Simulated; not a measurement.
# Sb2Br3: a trial structure relaxed

Where does Sb2Br3 go from the start given, tetradymite type (R-3m, No. 166)?

Method: DFT PBE, scalar-relativistic, plane waves, PAW.

1 further run of the same task is left out (it didn't finish).

## 1. The starting structure

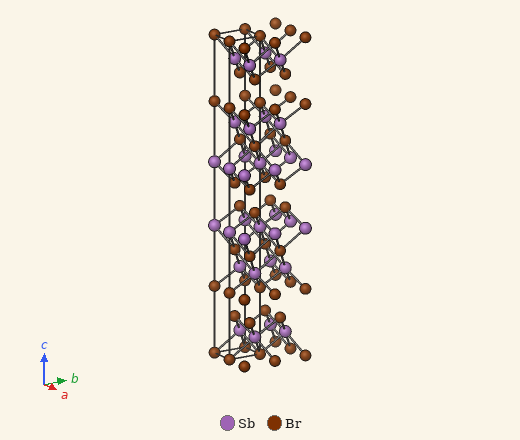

The starting structure, seen slightly off an axis (antimony purple, bromine brown). 2×2×1 cells are drawn. Atoms on the faces are drawn again on the opposite ones. The cell drawn here is the conventional one.

As a file:

```
Sb Br
1.0
     2.09071    1.20707    9.69149
    -2.09071    1.20707    9.69149
     0.00000   -2.41414    9.69149
Sb Br
2 3
Direct
  0.40000 0.40000 0.40000
  0.60000 0.60000 0.60000
  0.00000 0.00000 0.00000
  0.20950 0.20950 0.20950
  0.79050 0.79050 0.79050
```

## 2. A first look at the start

Input file input.yaml:

```yaml
crystal:
  lattice:
    - [2.0907072627, 1.2070704009, 9.6914886857]
    - [-2.0907072627, 1.2070704009, 9.6914886857]
    - [0.0, -2.4141408018, 9.6914886857]
  atoms:
    - { symbol: Sb, position: [0.4, 0.4, 0.4] }
    - { symbol: Sb, position: [0.6, 0.6, 0.6] }
    - { symbol: Br, position: [0.0, 0.0, 0.0] }
    - { symbol: Br, position: [0.2095, 0.2095, 0.2095] }
    - { symbol: Br, position: [0.7905, 0.7905, 0.7905] }
basis:
  ecutwfc: 420
kpoints:
  mp_grid: { grid: [6, 6, 6] }
hamiltonian:
  xc: pbe
scf:
  occupations: { method: gaussian, width: 0.1 }
  lower_state_search: "off"
output:
  forces: true
  stress: true
  eigenvalues: true
```

Run with:

```sh
$ dft run input.yaml --threads 1 --pin off --max-ram 2560MiB --backend cpu --events-out ev --progress --plain --runs-dir out
```

The log of the run (excerpt; [...] marks lines left out):

```text
Warning: RAYON_NUM_THREADS=1 ignored (pool sized by the plan → 1); use --threads N
[...]
Pseudopotentials: kind: paw
Pseudopotential: Sb, paw, valence charge 15, recommended cutoff 420 eV (normal), Sb.paw
Pseudopotential: Br, paw, valence charge 7, recommended cutoff 420 eV (normal), Br.paw
Functional definition: PBE
[...]
Crystal: 5 atoms, lattice volume = 146.746 Å³
Basis set: ecut = 420 eV, 2835 PW (Γ), FFT grids on a1−a3, a2−a3, a3, exchange–correlation on 60×60×144 points (8 copies of the dense FFT grid, shifted against one another)
Bands: 31, of which v1, the nominal top of the filled ones, is band 26 counted from 1 (25 counted from 0)
Symmetry: 12 space group operations
Space group: R-3m (ITA 166), of the structure as read, at distance tolerance 5.3e-5 Å
k-points: 32 of 216
[...]
SCF iter   1: F=—  HF=-21317.737203 eV  |F-HF|=—  |Δ(HF+E_count)|=         —  Δρ=2.21e-3  dr2=7.08e-3  ethr=1.77e-3  ⟨swp⟩=8.9  Hψ=4748  notcnv=0
[...]
SCF iter   7: F=-21317.733492 eV  HF=-21317.733492 eV  |F-HF|=1.06e-9  |Δ(HF+E_count)|=  9.42e-10  Δρ=1.84e-6  dr2=5.50e-9  ethr=1.96e-10  ⟨swp⟩=7.1  Hψ=4472  notcnv=0
[...]
SCF converged after 7 iterations
Free energy (F): -21317.733492 eV
[...]
E sigma→0 (E₀):  -21317.722993 eV
Entropy (-TS):   -0.020998 eV (-4.200 meV/atom)
Fermi energy:    7.716996 eV
[...]
--- Forces (eV/Å), atoms counted from 1 ---
  atom   1  Sb     0.00000000     0.00000000    -0.20605703
  atom   2  Sb     0.00000000    -0.00000000     0.20605703
  atom   3  Br    -0.00000000     0.00000000     0.00000000
  atom   4  Br     0.00000000     0.00000000    -0.24198602
  atom   5  Br     0.00000000    -0.00000000     0.24198602
[...]
--- Stress (GPa, compression-positive) ---
        4.358893       0.000000       0.000000
        0.000000       4.358893      -0.000000
        0.000000      -0.000000       4.657845
  P = ⅓ Tr σ = 4.4585 GPa (44.585 kbar)
--- Band table (eV; the first three rows and the last of 32) ---
[...]
```

Run time: 4.1 s. Hardware: 1 thread of Intel Xeon 6975P-C (Granite Rapids), shared host; peak memory 0.47 GiB.

From the probe: pressure 4.5 GPa, largest force 0.24 eV/Å, gap on this mesh none (metal). With stress or forces this large, a rough relaxation on a coarse mesh goes ahead of the careful one.

## 3. A loose first relaxation

input.yaml: that of step 2 with these lines changed.

```diff
@@ -24 +24,6 @@
   eigenvalues: true
+relax:
+  adjacent_minimum: "off"
+  f_tol: 0.04
+  max_steps: 70
+  cell: { stress_tol: 0.4 }
```

Run with:

```sh
$ dft run input.yaml --threads 1 --pin off --max-ram 2560MiB --backend cpu --events-out ev --progress --plain --runs-dir out
```

The log of the run:

```text
Warning: RAYON_NUM_THREADS=1 ignored (pool sized by the plan → 1); use --threads N
basis.fft_grid_basis auto: the FFT boxes are laid along the combinations [[1, 0, -1], [0, 1, -1], [0, 0, 1]] of the cell's own vectors, 4.181, 4.181 and 9.988 Å long. The dense box has 30×30×72 points. Along the cell's own vectors, as sized, it would have 72×72×72, 5.76 times as many. Of the 12 symmetry operations that the crystal satisfies within crystal.symmetry.tolerance (time reversal apart; of a slab, those that keep its plane) the dense box along the cell's own vectors carries 12, and the one as laid loses 8 of those. basis.fft_grid_basis: typed keeps the cell's own vectors: state it where this run's energies or levels are differenced outside the engine with another run's, or held beside a run that keeps those vectors.
Engine: dft, x86_64-unknown-linux-gnu
[... 4 set-up lines as earlier in the session ...]
  parameter kappa = 0.804
  parameter beta = 0.06672455060314922
  exchange = pbe_x(kappa = kappa, mu = beta*pi^2/3)
  correlation = pbe_c(beta = beta)
Crystal: 5 atoms, lattice volume = 146.746 Å³
Basis set: ecut = 420 eV, 2835 PW (Γ), FFT grids on a1−a3, a2−a3, a3, exchange–correlation on 60×60×144 points (8 copies of the dense FFT grid, shifted against one another)
Bands: 31, of which v1, the nominal top of the filled ones, is band 26 counted from 1 (25 counted from 0)
[... 2 set-up lines as earlier in the session ...]
k-points: 32 of 216
Non-local potential: Sb, projectors of the file, l = 0: 2, l = 1: 2, l = 2: 2, l = 3: 2
Non-local potential: Br, projectors of the file, l = 0: 2, l = 1: 2, l = 2: 2
PAW form: soft (Blöchl's): semilocal exchange-correlation on the pseudo side does not see the compensation charge
PAW one-centre angular grid: Sb, 590 points (default); XC on 64 Gauss nodes
PAW one-centre angular grid: Br, 110 points (default); XC on 64 Gauss nodes
Initial density: superposition of atomic densities (neutral atoms: chi_scale 0, normalization atom), corrected by the library's trained network
Initial wavefunctions: pseudopotential atomic-orbital guess
Functional: x = pbe(κ = 0.804, μ = 0.2195149727645171), c = pbe(β = 0.06672455060314922)
SCF iter   1: F=—  HF=-21317.737203 eV  |F-HF|=—  |Δ(HF+E_count)|=         —  Δρ=2.21e-3  dr2=7.08e-3  ethr=1.77e-3  ⟨swp⟩=8.9  Hψ=4748  notcnv=0
preconditioner: auto → LDOS  [metal: Δε(μ)=0.018 eV  Ē_g=8.609 eV  σ=0.100 eV  W_gap=0.10  n_scr=30 (ndim 8)  ℏωp=17.1 eV  f_vac=0.011  D(μ)=4.21/eV (n_scr^D=30)  β→1.0]
SCF iter   2: F=—  HF=-21317.733495 eV  |F-HF|=—  |Δ(HF+E_count)|=   3.71e-3  Δρ=7.87e-4  dr2=8.39e-4  ethr=1.39e-5  ⟨swp⟩=2.8  Hψ=2144  notcnv=0
SCF iter   3: F=—  HF=-21317.733501 eV  |F-HF|=—  |Δ(HF+E_count)|=   6.18e-6  Δρ=2.80e-4  dr2=1.72e-4  ethr=1.65e-6  ⟨swp⟩=2.0  Hψ=1818  notcnv=0
SCF iter   4: F=—  HF=-21317.733495 eV  |F-HF|=—  |Δ(HF+E_count)|=   5.33e-6  Δρ=6.54e-5  dr2=8.71e-6  ethr=3.38e-7  ⟨swp⟩=2.0  Hψ=1811  notcnv=0
SCF iter   5: F=—  HF=-21317.733492 eV  |F-HF|=—  |Δ(HF+E_count)|=   3.12e-6  Δρ=2.38e-5  dr2=1.70e-6  ethr=1.71e-8  ⟨swp⟩=2.0  Hψ=1833  notcnv=0
SCF iter   6: F=—  HF=-21317.733492 eV  |F-HF|=—  |Δ(HF+E_count)|=   6.90e-8  Δρ=6.29e-6  dr2=1.55e-7  ethr=3.34e-9  ⟨swp⟩=2.0  Hψ=1811  notcnv=0
SCF iter   7: F=-21317.733492 eV  HF=-21317.733492 eV  |F-HF|=1.06e-9  |Δ(HF+E_count)|=  9.42e-10  Δρ=1.84e-6  dr2=5.50e-9  ethr=1.96e-10  ⟨swp⟩=7.1  Hψ=4472  notcnv=0
SCF 1 converged in 7 iterations: F = -21317.733492 eV  dr2 = 5.50e-9
relax step   1: F+E_penalty+E_count = -21317.73349237 eV  Δ(F+E_penalty+E_count) = +0.000e0 eV  max|allowed force component| = 2.420e-1 eV/Å  Δτ_max = 0.0000 Å  P = +4.459 GPa  Ω = 146.746 Å³  (7 SCF iters, dr2 threshold 1.00e-7 eV, accepted)
Crystal: 5 atoms, lattice volume = 167.669 Å³
Basis set: ecut = 420 eV, 3297 PW (Γ), FFT grids on a1−a3, a2−a3, a3, exchange–correlation on 60×60×144 points (8 copies of the dense FFT grid, shifted against one another)
Initial density: handed on by an earlier stage of this run
Initial wavefunctions: those handed on with the density
iter 1 solved again at ethr=7.88e-4 eV; its pass at ethr=3.10e-3 eV (dr2=4.02e-1 eV) is discarded
SCF iter   1: F=—  HF=-21318.009492 eV  |F-HF|=—  |Δ(HF+E_count)|=         —  Δρ=6.34e-3  dr2=3.95e-1  ethr=7.88e-4  ⟨swp⟩=1.1  Hψ=5764  notcnv=0
preconditioner: auto → LDOS  [metal: Δε(μ)=0.015 eV  Ē_g=5.970 eV  σ=0.100 eV  W_gap=0.08  n_scr=36 (ndim 8)  ℏωp=14.3 eV  f_vac=0.032  D(μ)=5.11/eV (n_scr^D=42)  β→1.0]
SCF iter   2: F=—  HF=-21317.940645 eV  |F-HF|=—  |Δ(HF+E_count)|=   6.88e-2  Δρ=4.13e-3  dr2=4.99e-2  ethr=7.75e-4  ⟨swp⟩=2.2  Hψ=1439  notcnv=0
SCF iter   3: F=—  HF=-21317.935099 eV  |F-HF|=—  |Δ(HF+E_count)|=   5.55e-3  Δρ=2.39e-3  dr2=3.34e-2  ethr=9.79e-5  ⟨swp⟩=2.0  Hψ=1629  notcnv=0
SCF iter   4: F=—  HF=-21317.928246 eV  |F-HF|=—  |Δ(HF+E_count)|=   6.85e-3  Δρ=3.55e-4  dr2=1.63e-4  ethr=6.55e-5  ⟨swp⟩=2.0  Hψ=1310  notcnv=0
SCF iter   5: F=—  HF=-21317.928428 eV  |F-HF|=—  |Δ(HF+E_count)|=   1.82e-4  Δρ=1.26e-4  dr2=2.26e-5  ethr=3.21e-7  ⟨swp⟩=3.0  Hψ=1982  notcnv=0
SCF iter   6: F=—  HF=-21317.928437 eV  |F-HF|=—  |Δ(HF+E_count)|=   8.60e-6  Δρ=4.26e-5  dr2=3.80e-6  ethr=4.44e-8  ⟨swp⟩=2.0  Hψ=1819  notcnv=0
SCF iter   7: F=-21317.928436 eV  HF=-21317.928436 eV  |F-HF|=8.66e-8  |Δ(HF+E_count)|=   5.46e-7  Δρ=9.36e-6  dr2=2.52e-7  ethr=9.80e-10  ⟨swp⟩=6.2  Hψ=5229  notcnv=0
SCF 2 converged in 7 iterations: F = -21317.928436 eV  dr2 = 2.52e-7
relax step   2: F+E_penalty+E_count = -21317.92843594 eV  Δ(F+E_penalty+E_count) = -1.949e-1 eV  max|allowed force component| = 3.837e-1 eV/Å  Δτ_max = 0.0369 Å  P = -0.923 GPa  Ω = 167.669 Å³  energy of the carried Pulay correction = -2.560e-3 eV  (7 SCF iters, dr2 threshold 5.00e-7 eV, accepted)
Crystal: 5 atoms, lattice volume = 168.217 Å³
Basis set: ecut = 420 eV, 3303 PW (Γ), FFT grids on a1−a3, a2−a3, a3, exchange–correlation on 60×60×144 points (8 copies of the dense FFT grid, shifted against one another)
iter 1 solved again at ethr=4.51e-5 eV; its pass at ethr=3.10e-3 eV (dr2=2.30e-2 eV) is discarded
SCF iter   1: F=—  HF=-21318.012786 eV  |F-HF|=—  |Δ(HF+E_count)|=         —  Δρ=3.08e-3  dr2=2.26e-2  ethr=4.51e-5  ⟨swp⟩=1.8  Hψ=5369  notcnv=0
preconditioner: auto → LDOS  [metal: Δε(μ)=0.055 eV  Ē_g=5.989 eV  σ=0.100 eV  W_gap=0.29  n_scr=36 (ndim 8)  ℏωp=14.3 eV  f_vac=0.042  D(μ)=4.32/eV (n_scr^D=30)  β→1.0]
SCF iter   2: F=—  HF=-21318.009921 eV  |F-HF|=—  |Δ(HF+E_count)|=   2.86e-3  Δρ=2.10e-3  dr2=1.07e-2  ethr=4.43e-5  ⟨swp⟩=2.0  Hψ=1952  notcnv=0
SCF iter   3: F=—  HF=-21318.006641 eV  |F-HF|=—  |Δ(HF+E_count)|=   3.28e-3  Δρ=4.06e-4  dr2=3.19e-4  ethr=2.09e-5  ⟨swp⟩=2.0  Hψ=1817  notcnv=0
SCF iter   4: F=—  HF=-21318.006635 eV  |F-HF|=—  |Δ(HF+E_count)|=   6.09e-6  Δρ=1.01e-4  dr2=2.33e-5  ethr=6.25e-7  ⟨swp⟩=2.0  Hψ=1815  notcnv=0
SCF iter   5: F=—  HF=-21318.006643 eV  |F-HF|=—  |Δ(HF+E_count)|=   7.76e-6  Δρ=3.47e-5  dr2=4.72e-6  ethr=4.57e-8  ⟨swp⟩=2.1  Hψ=1815  notcnv=0
SCF iter   6: F=-21318.006643 eV  HF=-21318.006643 eV  |F-HF|=2.71e-8  |Δ(HF+E_count)|=   1.04e-7  Δρ=1.17e-5  dr2=2.61e-7  ethr=9.80e-10  ⟨swp⟩=5.2  Hψ=5009  notcnv=0
SCF 3 converged in 6 iterations: F = -21318.006643 eV  dr2 = 2.61e-7
relax step   3: F+E_penalty+E_count = -21318.00664302 eV  Δ(F+E_penalty+E_count) = -7.821e-2 eV  max|allowed force component| = 2.403e-1 eV/Å  Δτ_max = 0.1213 Å  P = -0.178 GPa  Ω = 168.217 Å³  energy of the carried Pulay correction = -2.622e-3 eV  (6 SCF iters, dr2 threshold 5.00e-7 eV, accepted)
[... 12 lines left out ...]
relax step   4: F+E_penalty+E_count = -21318.17635241 eV  Δ(F+E_penalty+E_count) = -1.697e-1 eV  max|allowed force component| = 1.971e-1 eV/Å  Δτ_max = 0.1963 Å  P = +0.309 GPa  Ω = 171.672 Å³  energy of the carried Pulay correction = -3.011e-3 eV  (7 SCF iters, dr2 threshold 5.00e-7 eV, accepted)
[... 12 lines left out ...]
relax step   5: F+E_penalty+E_count = -21318.41841468 eV  Δ(F+E_penalty+E_count) = -2.421e-1 eV  max|allowed force component| = 2.277e-1 eV/Å  Δτ_max = 0.1951 Å  P = +0.133 GPa  Ω = 175.899 Å³  energy of the carried Pulay correction = -3.476e-3 eV  (7 SCF iters, dr2 threshold 5.00e-7 eV, accepted)
[... 11 lines left out ...]
relax step   6: F+E_penalty+E_count = -21318.59091088 eV  Δ(F+E_penalty+E_count) = -1.725e-1 eV  max|allowed force component| = 1.599e-1 eV/Å  Δτ_max = 0.1904 Å  P = +0.048 GPa  Ω = 177.353 Å³  energy of the carried Pulay correction = -3.633e-3 eV  (6 SCF iters, dr2 threshold 5.00e-7 eV, accepted)
[... 10 lines left out ...]
relax step   7: F+E_penalty+E_count = -21318.60388066 eV  Δ(F+E_penalty+E_count) = -1.297e-2 eV  max|allowed force component| = 1.229e-1 eV/Å  Δτ_max = 0.0710 Å  P = +0.079 GPa  Ω = 176.902 Å³  energy of the carried Pulay correction = -3.585e-3 eV  (5 SCF iters, dr2 threshold 5.00e-7 eV, accepted)
[... 11 lines left out ...]
relax step   8: F+E_penalty+E_count = -21318.61272765 eV  Δ(F+E_penalty+E_count) = -8.847e-3 eV  max|allowed force component| = 5.626e-2 eV/Å  Δτ_max = 0.0391 Å  P = +0.197 GPa  Ω = 175.784 Å³  energy of the carried Pulay correction = -3.464e-3 eV  (6 SCF iters, dr2 threshold 5.00e-7 eV, accepted)
[... 9 lines left out ...]
relax step   9: F+E_penalty+E_count = -21318.61442189 eV  Δ(F+E_penalty+E_count) = -1.694e-3 eV  max|allowed force component| = 8.515e-3 eV/Å  Δτ_max = 0.0353 Å  P = -0.110 GPa  Ω = 175.900 Å³  energy of the carried Pulay correction = -3.476e-3 eV  (5 SCF iters, dr2 threshold 1.98e-7 eV, accepted)
Basis set: ecut = 420 eV, 3419 PW (Γ), FFT grids on a1−a3, a2−a3, a3, exchange–correlation on 64×64×128 points (8 copies of the dense FFT grid, shifted against one another)
Initial wavefunctions: pseudopotential atomic-orbital guess (no wavefunctions were taken with the density)
iter 1 solved again at ethr=6.80e-7 eV; its pass at ethr=3.10e-3 eV (dr2=3.47e-4 eV) is discarded
SCF iter   1: F=—  HF=-21318.635877 eV  |F-HF|=—  |Δ(HF+E_count)|=         —  Δρ=2.86e-4  dr2=3.06e-5  ethr=6.80e-7  ⟨swp⟩=3.5  Hψ=7633  notcnv=0
preconditioner: auto → LDOS  [metal: Δε(μ)=0.027 eV  Ē_g=8.487 eV  σ=0.100 eV  W_gap=0.15  n_scr=30 (ndim 8)  ℏωp=15.6 eV  f_vac=0.164  D(μ)=1.79/eV (n_scr^D=2)  β→1.0]
SCF iter   2: F=—  HF=-21318.635926 eV  |F-HF|=—  |Δ(HF+E_count)|=   4.84e-5  Δρ=7.02e-5  dr2=5.76e-6  ethr=6.00e-8  ⟨swp⟩=2.1  Hψ=1819  notcnv=0
SCF iter   3: F=—  HF=-21318.635921 eV  |F-HF|=—  |Δ(HF+E_count)|=   4.50e-6  Δρ=1.70e-5  dr2=3.81e-7  ethr=1.13e-8  ⟨swp⟩=2.2  Hψ=1822  notcnv=0
SCF iter   4: F=—  HF=-21318.636016 eV  |F-HF|=—  |Δ(HF+E_count)|=   9.44e-5  Δρ=3.57e-6  dr2=3.44e-8  ethr=7.48e-10  ⟨swp⟩=2.6  Hψ=1836  notcnv=0
SCF iter   5: F=-21318.636016 eV  HF=-21318.636016 eV  |F-HF|=1.21e-9  |Δ(HF+E_count)|=   3.37e-9  Δρ=9.32e-7  dr2=2.70e-9  ethr=6.27e-12  ⟨swp⟩=6.0  Hψ=5141  notcnv=0
SCF 10 converged in 5 iterations: F = -21318.636016 eV  dr2 = 2.70e-9
relax step  10: F+E_penalty+E_count = -21318.63601566 eV  Δ(F+E_penalty+E_count) = -2.159e-2 eV  max|allowed force component| = 7.880e-3 eV/Å  Δτ_max = 0.0000 Å  P = +0.148 GPa  Ω = 175.900 Å³  stress off target by 2.73e-1 GPa  SCF on the basis re-selected at this cell (its energy is not comparable with the rows above)  (5 SCF iters)
basis re-selected at this cell: Δ(F+E_penalty+E_count) = -2.159e-2 eV, ΔP = +0.258 GPa vs the last step (what re-selecting the basis moved, of the pressure what is left beyond the Pulay correction that the steps carried, after the strain that the cell walked since its last selection, with what the two solves' SCF thresholds leave and, on support functions, any second-order correction that the steps lacked; it is no measure of the basis error at this ecutwfc). The dense FFT grid was sized anew with the basis: this SCF ran on 32×32×64 points, the steps before it on 30×30×72, so part of this shift can come from that change (see relax.cell in the input reference). This SCF's stress stands 2.73e-1 GPa from its target on what of the cell is left free (relax.cell.stress_tol is 4.00e-1 GPa) and its largest allowed force component is 7.88e-3 eV/Å (relax.f_tol is 4.00e-2 eV/Å): within both
SCF converged after 5 iterations
Free energy (F): -21318.636016 eV
Harris-Foulkes:  -21318.636016 eV  (|F-HF|=1.21e-9)
Internal energy: -21318.627034 eV  (E = F + TS)
E sigma→0 (E₀):  -21318.631525 eV
Entropy (-TS):   -0.008982 eV (-1.796 meV/atom)
Fermi energy:    5.197196 eV
--- Per-component energies (eV) ---
  E_band       = -540.252121
  E_kinetic    = 806.645575
  E_local      = -5606.112746  (includes V_loc(G=0)·N_el)
  E_nonlocal   = 932.058338
  E_hartree    = 2420.264677
  E_xc         = -1065.670252
  E_vxc        = -496.990215  (∫ρ·V_xc dr)
  E_paw        = -15886.918584  (= ΣΔE_a)
  E_vpaw       = -1016.380070  (= ΣTr[D̂ρ^β])
  E_aug_tail   = -0.000003  (compensation charges beyond the density's cutoff)
  E_ewald      = -2918.894038
  E_smearing   = -0.008982  (= −TS)
  E_closure    = 0.000000  (closes the sum)
  Σ components = -21318.636016   (vs F -21318.636016, Δ=0.00e0)
--- Forces (eV/Å), atoms counted from 1 ---
  atom   1  Sb     0.00000000     0.00000000     0.00302229
  atom   2  Sb    -0.00000000    -0.00000000    -0.00302229
  atom   3  Br     0.00000000    -0.00000000    -0.00000000
  atom   4  Br     0.00000000     0.00000000     0.00788013
  atom   5  Br    -0.00000000    -0.00000000    -0.00788013
  max |Σ_I F_I| component: 5.18e-31 eV/Å
--- Stress (GPa, compression-positive) ---
        0.272802       0.000000      -0.000000
        0.000000       0.272802      -0.000000
       -0.000000      -0.000000      -0.102430
  P = ⅓ Tr σ = 0.1477 GPa (1.477 kbar)
--- Band table (eV; the first three rows and the last of 32) ---
  k-point 0: bands = ["-24.7979", "-24.7979", "-24.7978", "-24.7978", "-24.7146", "-24.7146", "-24.7061", "-24.7061", "-24.6871", "-24.6831", "-11.6768", "-10.1926", "-10.1467", "-3.8925", "-3.7881", "0.0728", "0.0728", "1.4546", "1.4546", "1.4972", "1.6937", "1.6937", "2.1056", "2.4718", "3.4543", "4.2884", "4.2884", "5.6346", "6.6108", "6.6108", "10.0008"]
  k-point 1: bands = ["-24.7987", "-24.7983", "-24.7972", "-24.7968", "-24.7150", "-24.7145", "-24.7067", "-24.7057", "-24.6866", "-24.6831", "-11.6138", "-10.1625", "-10.1304", "-4.2038", "-3.8730", "-0.2073", "-0.0255", "1.0258", "1.2033", "1.5338", "1.6561", "1.8930", "2.3476", "2.4436", "3.9423", "4.6697", "4.7122", "5.9279", "6.4162", "6.7035", "10.0325"]
  k-point 2: bands = ["-24.7994", "-24.7981", "-24.7967", "-24.7956", "-24.7158", "-24.7144", "-24.7079", "-24.7052", "-24.6856", "-24.6833", "-11.4791", "-10.1026", "-10.0965", "-4.7684", "-4.0287", "-0.5997", "-0.5580", "0.9398", "1.2023", "1.2814", "1.7814", "1.8574", "2.2641", "2.6574", "4.4409", "5.4964", "5.5788", "6.0295", "6.8453", "7.1139", "9.9409"]
  k-point 31: bands = ["-24.7979", "-24.7979", "-24.7978", "-24.7978", "-24.7146", "-24.7146", "-24.7061", "-24.7061", "-24.6870", "-24.6831", "-11.6754", "-10.2346", "-10.1057", "-3.8855", "-3.7934", "0.0729", "0.0729", "1.4413", "1.4854", "1.4854", "1.6529", "1.6529", "2.0642", "2.6376", "3.4445", "4.3323", "4.3323", "5.4273", "6.5500", "6.5500", "10.0203"]
--- Relaxed structure (9 steps of the walk, 9 accepted, 1 SCFs on fresh bases) ---
  F+E_penalty+E_count = -21318.63601566 eV   max|allowed force component| = 7.880e-3 eV/Å   (the final SCF, on the basis selected at the relaxed cell)
  cell:  # Å, volume = 175.8996 Å³
    - [2.386919296605533, 1.3780884984291168, 8.912484201073616]
    - [-2.386919296605533, 1.3780884984291168, 8.912484201073616]
    - [-9.606198699225077e-34, -2.7561769968582333, 8.912484201073616]
  atoms:
    - { symbol: Sb, position: [0.3821366449212654, 0.3821366449212654, 0.3821366449212655] }
    - { symbol: Sb, position: [0.6178633550787344, 0.6178633550787344, 0.6178633550787344] }
    - { symbol: Br, position: [1.909275001722762e-19, 1.9092750017227596e-19, 1.9092750017227527e-19] }
    - { symbol: Br, position: [0.23366136718557362, 0.23366136718557362, 0.23366136718557362] }
    - { symbol: Br, position: [0.7663386328144264, 0.7663386328144264, 0.7663386328144264] }
```

Wall time 45 s (1 thread of Intel Xeon 6975P-C (Granite Rapids), shared host); peak memory 0.52 GiB.

Relaxation path:

```
step  energy from step 1 (eV/cell)  largest force component (eV/Å)  pressure (GPa)  volume (Å³)
   1                        0.0000                          0.2420            4.46       146.75
   2                       -0.1949                          0.3837           -0.92       167.67
   3                       -0.2732                          0.2403           -0.18       168.22
   4                       -0.4429                          0.1971            0.31       171.67
   5                       -0.6849                          0.2277            0.13       175.90
   6                       -0.8574                          0.1599            0.05       177.35
   7                       -0.8704                          0.1229            0.08       176.90
   8                       -0.8792                          0.0563            0.20       175.78
   9                       -0.8809                          0.0085           -0.11       175.90
  10                       -0.9025                          0.0079            0.15       175.90
```

Step 1 is the start. Step 10 repeats the geometry before it on a plane-wave basis chosen anew for that cell, so its energy need not be comparable with the rows above.

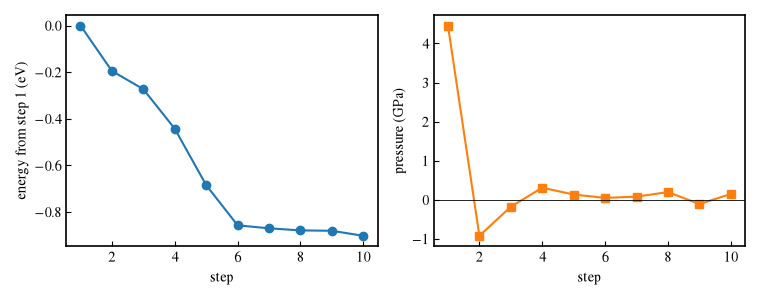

Energy and pressure along the relaxation.

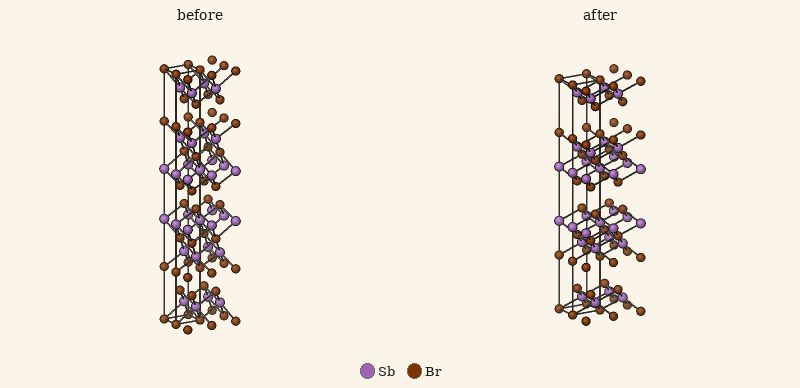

Before and after, at one scale.

Lengths and angles in the start's conventional setting:

|  | before | after | change |
| --- | --- | --- | --- |
| a (Å) | 4.181 | 4.774 | +14.2 % |
| b (Å) | 4.181 | 4.774 | +14.2 % |
| c (Å) | 29.074 | 26.737 | -8.0 % |
| volume (Å³/atom) | 29.35 | 35.18 | +19.9 % |
| shortest distance (Å) | 2.931 | 3.049 | +4.0 % |
| space group (0.01 Å) | R-3m | R-3m | same |

The end holds layers, chains or molecules that no bond joins, and this functional has no dispersion term, so the space between them comes out too large.

The run keeps the 12 symmetry operations of the start, so it could not have lowered the symmetry.

[end of part 1 of 2]
